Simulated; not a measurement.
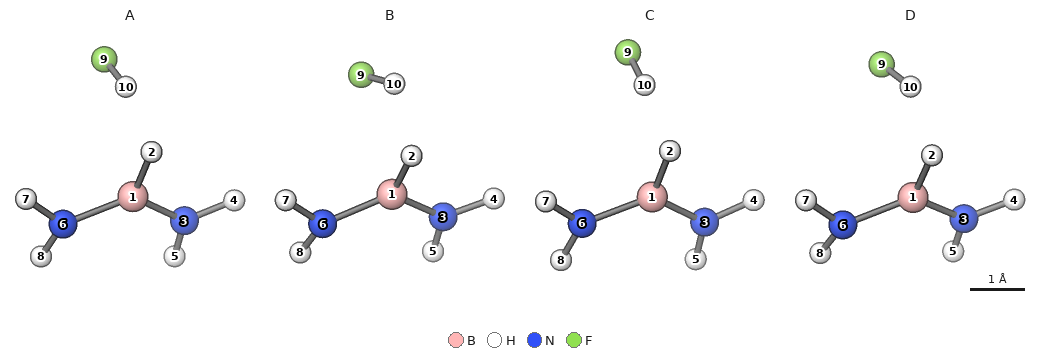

4 geometries from one relaxation of BN2H6F, in shuffled order. Style: ball-and-stick. Shown at a tilt.

The run was meant to prepare an end point of a later path (reaction) calculation, from a guessed geometry; whether the relaxed structure still is that end point isn't judged here.

The calculation used RKS PBE/6-31G*. (no spin polarisation; force threshold 0.03 eV/Å; at most 50 steps)

> Order the frames from highest to lowest energy.

B, D, A, C. They are steps 0, 1, 4, 7, at +2.79 kcal/mol, +1.19 kcal/mol, +0.44 kcal/mol relative to the last. Over 6 accepted moves (7 points after the start) the energy falls by 2.79 kcal/mol. Largest force component: 0.9 eV/Å at the start, 0.021 eV/Å at the end. The line search rejected the trial step at point 2 of the run, counted from 0. The largest move after the best rigid fit is that of F9, 0.45 Å. Largest moves by element: F 0.45 Å, H 0.20 Å, N 0.11 Å, B 0.07 Å. Near-neighbour distances that change, for instance: B1–H2 1.203 → 1.220 Å, F9–H10 0.936 → 0.952 Å. Cost: 21 s on 1 thread of Arm Neoverse V1, with other jobs on the host, peak memory 0.12 GiB.
